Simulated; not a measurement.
**How methods differ on CHF3O3S (triflic acid)**

The species is CHF3O3S (9 atoms), meant as a singlet with charge 0. SMILES: `O=S(=O)(O)C(F)(F)F`. The coordinates come from a PBE0-D4/def2-TZVP relaxation. This is one conformer, not always the lowest.

Quantity: the electronic atomisation energy, in eV. The values are calculated. Electronic energies at fixed atoms, without zero-point motion or spin-orbit coupling.

| level | kind | program | value (eV) | less CCSD(T)/6-31G* | CPU time (all runs) |
| --- | --- | --- | --- | --- | --- |
| HF/6-31G* (spherical functions) | Hartree–Fock | unnamed code | 18.16 | -12.11 | 8.8 s |
| PBE/6-31G* (spherical functions) | GGA | unnamed code | 36.29 | +6.02 | 17 s |
| r2SCAN/6-31G* (spherical functions) | meta-GGA | unnamed code | 34.44 | +4.17 | 28 s |
| r2SCAN0/6-31G* (spherical functions) | hybrid meta-GGA | unnamed code | 32.41 | +2.14 | 42 s |
| wB97M-V/6-31G* (spherical functions) | range-separated hybrid | unnamed code | 34.33 | +4.06 | 2.2 min |
| B2PLYP/6-31G* (spherical functions) | double hybrid | unnamed code | 32.45 | +2.18 | 25 s |
| RPA@PBE/6-31G* (spherical functions) | RPA | unnamed code | 27.47 | -2.80 | 30 s |
| RPA@PBE0/6-31G* (spherical functions) | RPA | unnamed code | 28.95 | -1.32 | 33 s |
| MP2/6-31G* (spherical functions) | perturbation theory | unnamed code | 32.43 | +2.16 | 12 s |
| CCSD(T)/6-31G* (spherical functions) | coupled cluster or CI | unnamed code | 30.27 | 0.00 | 3 min |

Differences are taken from CCSD(T)/6-31G* (spherical functions) for orientation; it has basis-set and higher-order errors of its own. The values span 18.16 to 36.29 eV. Times are those of the runs behind each value, whatever else they computed, on shared processors: orders of magnitude only.

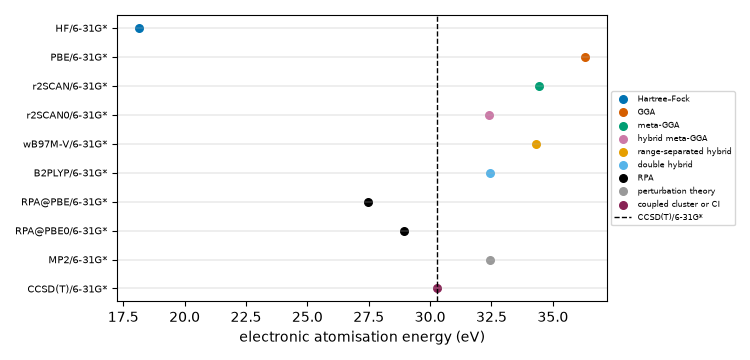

The values of the table, level by level.

Hardware used for the timed runs behind this: one thread of Intel Xeon Platinum 8259CL (Skylake/Cascade Lake). The hosts were shared with other jobs. The program was a development build.
